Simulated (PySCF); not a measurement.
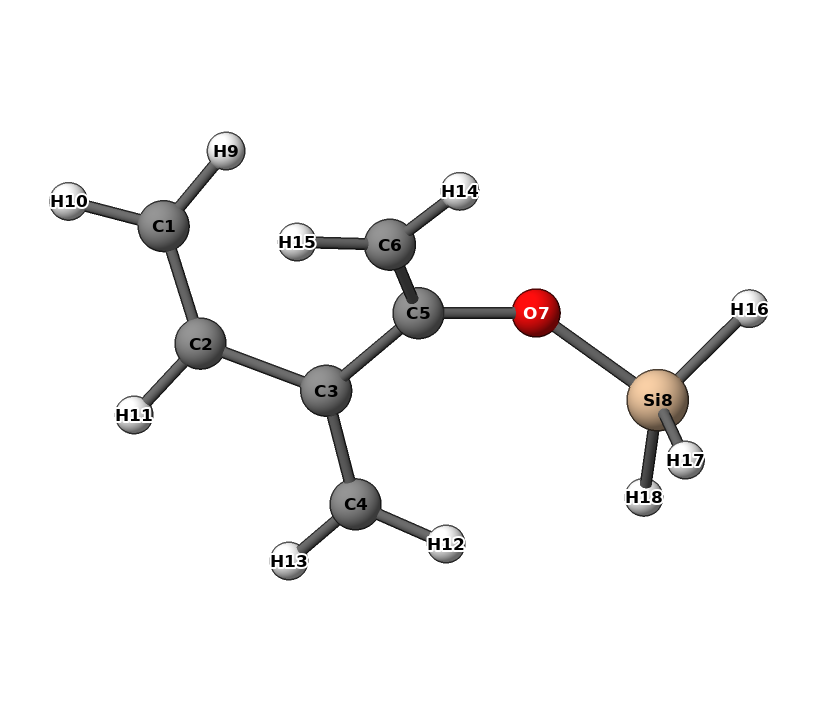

The questions are on isotropic NMR shieldings of the H atoms. Geometry: an image of a reaction path computed with GFN2-xTB, not a minimum. Properties computed with GIAO PBE0/pcSseg-1 NMR shielding, non-relativistic, gas phase (PySCF 2.14.0).

List the isotropic NMR shieldings of the H atoms.

| atom | σ (ppm) |
| --- | --- |
| H9 | 25.69 |
| H10 | 26.02 |
| H11 | 25.03 |
| H12 | 26.26 |
| H13 | 26.19 |
| H14 | 26.61 |
| H15 | 26.86 |
| H16 | 26.63 |
| H17 | 26.55 |
| H18 | 26.33 |

Run time: the PBE0/pcSseg-1 NMR shielding run behind this (18 atoms in its input) needed 40 s of wall time on one thread of Intel Xeon Platinum 8488C, with a peak memory of 0.92 GiB. The host was shared with other jobs.
